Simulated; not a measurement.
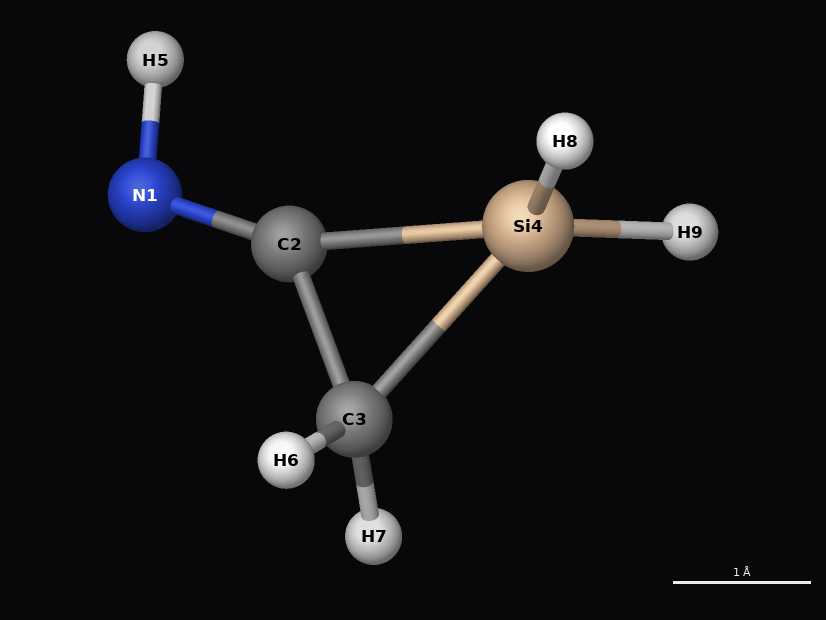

The view is orthographic, and the bar gives the scale. The computed structure is the end point of a PBE-D4/def2-SVP optimisation. No frequency run is at hand to confirm it as a minimum.

Reconstruct the coordinates (Å) as seen: x to the right, y up, z towards the viewer, origin at the mean of the atomic positions.

```xyz
9
C2H5NSi
N   -1.70   0.62  -0.95
C   -0.64   0.26  -0.34
C   -0.16  -1.03   0.27
Si   1.11   0.39   0.35
H   -1.62   1.61  -1.24
H   -0.66  -1.33   1.21
H   -0.02  -1.89  -0.42
H    1.38   1.01   1.69
H    2.30   0.35  -0.56
```

The run behind this (9 atoms in its input) took 48 s of wall time on 2 threads of Intel Xeon Platinum 8175M. The host was shared with other jobs. The program was a development build.
